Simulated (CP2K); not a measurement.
# Core excitations of thiophene dioxide, part 2 of 2

Aim: the absorption lines of gas-phase thiophene dioxide (C K edge), atom by atom, and how they depend on functional, basis and the core-level correction.

CP2K 2026.2; core excitations of thiophene dioxide by linear-response TDDFT with core-valence separation.

So far. Step 2 (Geometry): The optimisation converged. Bond lengths (Å): O1–S2 1.457, S2–O3 1.457, S2–C4 1.788, S2–C7 1.787, C4–C5 1.341, C5–C6 1.481, C6–C7 1.342, C–H 1.086 to 1.089. Step 4 (GW2X correction, C K edge): Against PBEh(45%) in aug-cc-pVDZ, the leading lines move by +5.40 eV (C4, to 286.07) and +5.90 eV (C5, to 286.70).

## 5. Another basis, C K edge

Level of this step: core excitations by linear-response TDDFT with core-valence separation, all-electron GAPW, PBEh(45%) (CP2K).

Changed: basis from aug-cc-pVDZ to 6-311G**.

Input file run.inp:

```
&GLOBAL
  PROJECT mol
  RUN_TYPE ENERGY
  PRINT_LEVEL LOW
  PREFERRED_DIAG_LIBRARY SCALAPACK
&END GLOBAL
&FORCE_EVAL
  &DFT
    BASIS_SET_FILE_NAME EMSL_BASIS_SETS
    POTENTIAL_FILE_NAME POTENTIAL
    AUTO_BASIS RI_XAS MEDIUM
    CHARGE 0
    &MGRID
      CUTOFF 300
      REL_CUTOFF 50
      NGRIDS 5
    &END MGRID
    &QS
      METHOD GAPW
    &END QS
    &POISSON
      PERIODIC NONE
      PSOLVER WAVELET
    &END POISSON
    &SCF
      SCF_GUESS ATOMIC
      EPS_SCF 1.0E-07
      MAX_SCF 60
    &END SCF
    &XC
      &XC_FUNCTIONAL
        &HYB_GGA_XC_PBEH
          _BETA 0.45
        &END HYB_GGA_XC_PBEH
      &END XC_FUNCTIONAL
      &HF
        FRACTION 0.45
        &MEMORY
          MAX_MEMORY 6000
        &END MEMORY
      &END HF
    &END XC
    &XAS_TDP
      &DONOR_STATES
        DEFINE_EXCITED BY_INDEX
        ATOM_LIST 4 5
        STATE_TYPES 1s 1s
        N_SEARCH 11
        LOCALIZE
      &END DONOR_STATES
      TAMM_DANCOFF T
      N_EXCITED 30
      GRID C 150 200
      &KERNEL
        RI_REGION 3
        &XC_FUNCTIONAL
          &HYB_GGA_XC_PBEH
            _BETA 0.45
          &END HYB_GGA_XC_PBEH
        &END XC_FUNCTIONAL
        &EXACT_EXCHANGE
          FRACTION 0.45
        &END EXACT_EXCHANGE
      &END KERNEL
    &END XAS_TDP
    &LOCALIZE
    &END LOCALIZE
  &END DFT
  &SUBSYS
    &CELL
      ABC 13 13 13
      PERIODIC NONE
    &END CELL
    &TOPOLOGY
      &CENTER_COORDINATES
      &END CENTER_COORDINATES
    &END TOPOLOGY
    &COORD
      O     2.044684    0.266255    1.259342
      S     1.320348   -0.110431    0.052242
      O     2.046287   -0.613549   -1.107023
      C     0.207012    1.195575   -0.449079
      C    -1.061691    0.783747   -0.307024
      C    -1.197064   -0.594047    0.219216
      C    -0.029060   -1.207302    0.463449
      H     0.599480    2.140124   -0.814162
      H    -1.930211    1.390860   -0.556211
      H    -2.171262   -1.049249    0.389031
      H     0.171477   -2.201985    0.850219
    &END COORD
    &KIND O
      BASIS_SET 6-311G**
      POTENTIAL ALL
    &END KIND
    &KIND S
      BASIS_SET 6-311G**
      POTENTIAL ALL
    &END KIND
    &KIND C
      BASIS_SET 6-311G**
      POTENTIAL ALL
    &END KIND
    &KIND H
      BASIS_SET 6-311G**
      POTENTIAL ALL
    &END KIND
  &END SUBSYS
&END FORCE_EVAL
```

Started as:

```sh
$ OMP_NUM_THREADS=4 cp2k.psmp -i run.inp -o run.out
```

Numbers of over 12 decimals in the logs are rounded to 6 here.

The log of the run:

```text
 [... SCF ...]
 Total energy:                                              -702.984014
 [...]
  # Start of calculations for donor state of type 1s for atom   4 of kind C
    The following localized MO(s) have been associated with the donor state(s)
    based on the overlap with the components of a minimal STO basis:
                                             Spin   MO index     overlap(sum)
                                                1          6          0.99971
[...]
Mulliken population analysis retricted to the associated MO(s) yields:
                                                  Spin  MO index     charge
                                                     1         5      1.000
    Calculations done:
    First singlet XAS excitation energy (eV):                280.500615
  !===========================================================================!
  !     End of TDDFPT driven X-rays absorption spectroscopy calculations      !
  !===========================================================================!
 ENERGY| Total FORCE_EVAL ( QS ) energy [hartree]           -702.984014
```

The job ended after 37 s (4 threads of Arm Neoverse V1, shared host; peak memory 1.7 GiB).

Against PBEh(45%) in aug-cc-pVDZ, the leading lines move by -0.28 eV (C4, to 280.39) and -0.30 eV (C5, to 280.50). The next line of C4 over the strength cut lies 4.56 eV higher, against 4.45.

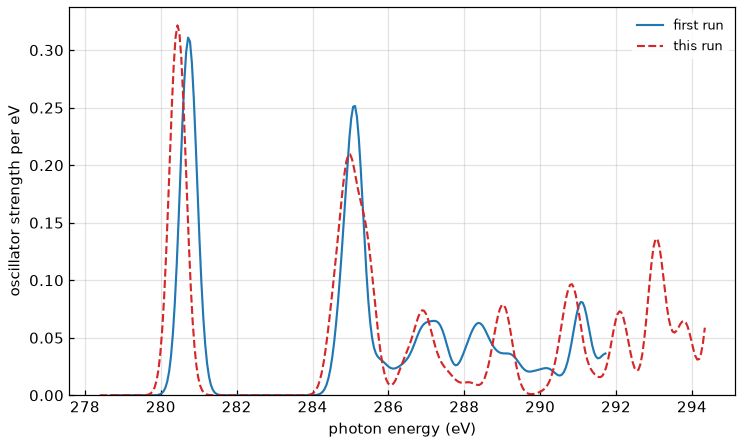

This run beside the first.

## 6. Full TDDFT, C K edge

Changed: the Tamm–Dancoff approximation dropped. The orbitals of the earlier run with this functional and basis are copied in, so most of the SCF is skipped.

Input file run.inp:

```
&GLOBAL
  PROJECT mol
  RUN_TYPE ENERGY
  PRINT_LEVEL LOW
  PREFERRED_DIAG_LIBRARY SCALAPACK
&END GLOBAL
&FORCE_EVAL
  &DFT
    BASIS_SET_FILE_NAME EMSL_BASIS_SETS
    POTENTIAL_FILE_NAME POTENTIAL
    AUTO_BASIS RI_XAS MEDIUM
    CHARGE 0
    &MGRID
      CUTOFF 300
      REL_CUTOFF 50
      NGRIDS 5
    &END MGRID
    &QS
      METHOD GAPW
    &END QS
    &POISSON
      PERIODIC NONE
      PSOLVER WAVELET
    &END POISSON
    &SCF
      SCF_GUESS RESTART
      EPS_SCF 1.0E-07
      MAX_SCF 60
    &END SCF
    &XC
      &XC_FUNCTIONAL
        &HYB_GGA_XC_PBEH
          _BETA 0.45
        &END HYB_GGA_XC_PBEH
      &END XC_FUNCTIONAL
      &HF
        FRACTION 0.45
        &MEMORY
          MAX_MEMORY 6000
        &END MEMORY
      &END HF
    &END XC
    &XAS_TDP
      &DONOR_STATES
        DEFINE_EXCITED BY_INDEX
        ATOM_LIST 4 5
        STATE_TYPES 1s 1s
        N_SEARCH 11
        LOCALIZE
      &END DONOR_STATES
      TAMM_DANCOFF F
      N_EXCITED 30
      GRID C 150 200
      &KERNEL
        RI_REGION 3
        &XC_FUNCTIONAL
          &HYB_GGA_XC_PBEH
            _BETA 0.45
          &END HYB_GGA_XC_PBEH
        &END XC_FUNCTIONAL
        &EXACT_EXCHANGE
          FRACTION 0.45
        &END EXACT_EXCHANGE
      &END KERNEL
    &END XAS_TDP
    &LOCALIZE
    &END LOCALIZE
  &END DFT
  &SUBSYS
    &CELL
      ABC 13 13 13
      PERIODIC NONE
    &END CELL
    &TOPOLOGY
      &CENTER_COORDINATES
      &END CENTER_COORDINATES
    &END TOPOLOGY
    &COORD
      O     2.044684    0.266255    1.259342
      S     1.320348   -0.110431    0.052242
      O     2.046287   -0.613549   -1.107023
      C     0.207012    1.195575   -0.449079
      C    -1.061691    0.783747   -0.307024
      C    -1.197064   -0.594047    0.219216
      C    -0.029060   -1.207302    0.463449
      H     0.599480    2.140124   -0.814162
      H    -1.930211    1.390860   -0.556211
      H    -2.171262   -1.049249    0.389031
      H     0.171477   -2.201985    0.850219
    &END COORD
    &KIND O
      BASIS_SET aug-cc-pVDZ
      POTENTIAL ALL
    &END KIND
    &KIND S
      BASIS_SET aug-cc-pVDZ
      POTENTIAL ALL
    &END KIND
    &KIND C
      BASIS_SET aug-cc-pVDZ
      POTENTIAL ALL
    &END KIND
    &KIND H
      BASIS_SET aug-cc-pVDZ
      POTENTIAL ALL
    &END KIND
  &END SUBSYS
&END FORCE_EVAL
```

The log of the run:

```text
 [... SCF ...]
 Total energy:                                              -702.947068
 [...]
  # Start of calculations for donor state of type 1s for atom   4 of kind C
    The following localized MO(s) have been associated with the donor state(s)
    based on the overlap with the components of a minimal STO basis:
                                             Spin   MO index     overlap(sum)
                                                1          6          0.98151
[...]
Mulliken population analysis retricted to the associated MO(s) yields:
                                                  Spin  MO index     charge
                                                     1         5      0.981
    Calculations done:
    First singlet XAS excitation energy (eV):                280.794632
  !===========================================================================!
  !     End of TDDFPT driven X-rays absorption spectroscopy calculations      !
  !===========================================================================!
 ENERGY| Total FORCE_EVAL ( QS ) energy [hartree]           -702.947068
```

Elapsed: 23 s, on 4 threads; peak memory 2.3 GiB.

Against PBEh(45%) in aug-cc-pVDZ, the leading lines stay where they were.

## 7. Scalar relativity, C K edge

Changed: relativity from none to ZORA.

Input file run.inp:

```
&GLOBAL
  PROJECT mol
  RUN_TYPE ENERGY
  PRINT_LEVEL LOW
  PREFERRED_DIAG_LIBRARY SCALAPACK
&END GLOBAL
&FORCE_EVAL
  &DFT
    BASIS_SET_FILE_NAME EMSL_BASIS_SETS
    POTENTIAL_FILE_NAME POTENTIAL
    AUTO_BASIS RI_XAS MEDIUM
    CHARGE 0
    &MGRID
      CUTOFF 300
      REL_CUTOFF 50
      NGRIDS 5
    &END MGRID
    &QS
      METHOD GAPW
    &END QS
    &POISSON
      PERIODIC NONE
      PSOLVER WAVELET
    &END POISSON
    &SCF
      SCF_GUESS ATOMIC
      EPS_SCF 1.0E-07
      MAX_SCF 60
    &END SCF
    &RELATIVISTIC
      METHOD ZORA
      ZORA_TYPE MP
      TRANSFORMATION ATOM
    &END RELATIVISTIC
    &XC
      &XC_FUNCTIONAL
        &HYB_GGA_XC_PBEH
          _BETA 0.45
        &END HYB_GGA_XC_PBEH
      &END XC_FUNCTIONAL
      &HF
        FRACTION 0.45
        &MEMORY
          MAX_MEMORY 6000
        &END MEMORY
      &END HF
    &END XC
    &XAS_TDP
      &DONOR_STATES
        DEFINE_EXCITED BY_INDEX
        ATOM_LIST 4 5
        STATE_TYPES 1s 1s
        N_SEARCH 11
        LOCALIZE
      &END DONOR_STATES
      TAMM_DANCOFF T
      N_EXCITED 30
      GRID C 150 200
      &KERNEL
        RI_REGION 3
        &XC_FUNCTIONAL
          &HYB_GGA_XC_PBEH
            _BETA 0.45
          &END HYB_GGA_XC_PBEH
        &END XC_FUNCTIONAL
        &EXACT_EXCHANGE
          FRACTION 0.45
        &END EXACT_EXCHANGE
      &END KERNEL
    &END XAS_TDP
    &LOCALIZE
    &END LOCALIZE
  &END DFT
  &SUBSYS
    &CELL
      ABC 13 13 13
      PERIODIC NONE
    &END CELL
    &TOPOLOGY
      &CENTER_COORDINATES
      &END CENTER_COORDINATES
    &END TOPOLOGY
    &COORD
      O     2.044684    0.266255    1.259342
      S     1.320348   -0.110431    0.052242
      O     2.046287   -0.613549   -1.107023
      C     0.207012    1.195575   -0.449079
      C    -1.061691    0.783747   -0.307024
      C    -1.197064   -0.594047    0.219216
      C    -0.029060   -1.207302    0.463449
      H     0.599480    2.140124   -0.814162
      H    -1.930211    1.390860   -0.556211
      H    -2.171262   -1.049249    0.389031
      H     0.171477   -2.201985    0.850219
    &END COORD
    &KIND O
      BASIS_SET aug-cc-pVDZ
      POTENTIAL ALL
    &END KIND
    &KIND S
      BASIS_SET aug-cc-pVDZ
      POTENTIAL ALL
    &END KIND
    &KIND C
      BASIS_SET aug-cc-pVDZ
      POTENTIAL ALL
    &END KIND
    &KIND H
      BASIS_SET aug-cc-pVDZ
      POTENTIAL ALL
    &END KIND
  &END SUBSYS
&END FORCE_EVAL
```

The log of the run:

```text
 [... SCF ...]
 Total energy:                                              -704.704716
 [...]
  # Start of calculations for donor state of type 1s for atom   4 of kind C
    The following localized MO(s) have been associated with the donor state(s)
    based on the overlap with the components of a minimal STO basis:
                                             Spin   MO index     overlap(sum)
                                                1          6          0.96737
[...]
Mulliken population analysis retricted to the associated MO(s) yields:
                                                  Spin  MO index     charge
                                                     1         5      0.966
    Calculations done:
    First singlet XAS excitation energy (eV):                281.039148
  !===========================================================================!
  !     End of TDDFPT driven X-rays absorption spectroscopy calculations      !
  !===========================================================================!
 ENERGY| Total FORCE_EVAL ( QS ) energy [hartree]           -704.704716
```

The job ended after 57 s (4 threads; peak memory 2.4 GiB).

Against PBEh(45%) in aug-cc-pVDZ, the leading lines move by +0.23 eV (C4, to 280.90) and +0.24 eV (C5, to 281.04).

## 8. The C K edge level by level

| level | exact exchange (%) | C4 (eV) | C5 (eV) |
| --- | --- | --- | --- |
| PBEh(45%) | 45 | 280.67 | 280.80 |
| PBEh(45%) + GW2X | 45 | 286.07 | 286.70 |

Leading lines.

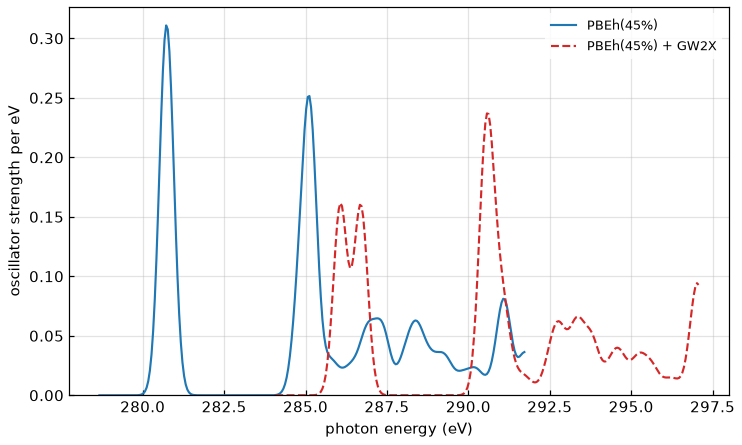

The spectrum at each level.

## 9. Outcome

```json
{
 "C 1s ionisation energy, PBEh(45%) + GW2X": "C4 292.92 and C5 293.53 eV",
 "C K edge, leading lines, PBEh(45%) + GW2X": "C4 286.07 eV and C5 286.70 eV"
}
```

**Reading.** ZORA raises the C K line by 0.23 eV in this basis. At PBEh(45%) + GW2X the leading lines run from C4 (bonded to C, S and H) to C5 (bonded to 2 C and H) over 0.63 eV. Not shown: BHandHLYP at the C K edge, which gave a spurious low root or one that runs against the share of exact exchange. Lines are vertical, at one geometry, with no vibrational structure. GW2X ionisation energies and lines can be off by 1 to 2 eV either way, and a good line position may hide errors that cancel. These values hold no scalar relativity, about 0.1 eV for C 1s. Rydberg lines, and the discretised continuum above threshold, depend on the basis and the box.

[Banner, clock and machine lines of the logs are left out without a mark of their own.]

[Logs are printed without paths, hosts, clocks, repeated set-up lines and the standing remarks that a program may print on its own settings, such as how far it seeks lower states.]

[Hosts, paths, dates, database ids (printed as entryN), source tags and the programs' standing remarks are cut or masked in the printed files.]
